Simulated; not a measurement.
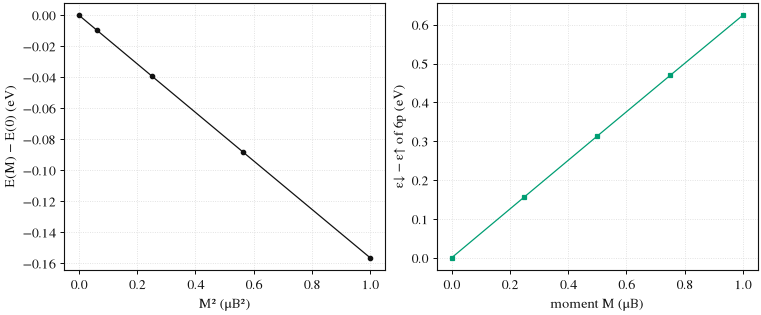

For Fr²⁺ in [Xe] 4f14 5d10 6s2 6p5, the spin moment of the 6p shell is fixed at a series of values. Computed with the in-house radial solver: non-relativistic Kohn-Sham, BLYP, spin-polarised, spherical densities, point nucleus. The plot shows the energy and the exchange splitting.

> What is the spin-polarisation energy, and which exchange integral follows?

The energy falls with the moment, to −0.156 eV at M = 1 μB, the largest moment run; with one electron or hole in the shell the exact energy would hardly depend on M, so most of the fall is the functional's fractional-spin error. A fit E = −I M²/4 gives an exchange integral I of about 0.63 eV, and the exchange splitting grows nearly in proportion to M, to 0.624 eV (0.62 eV per μB).

Cost: 5 timed runs behind this needed 0.32 s of wall time each, on one thread (processor not recorded).
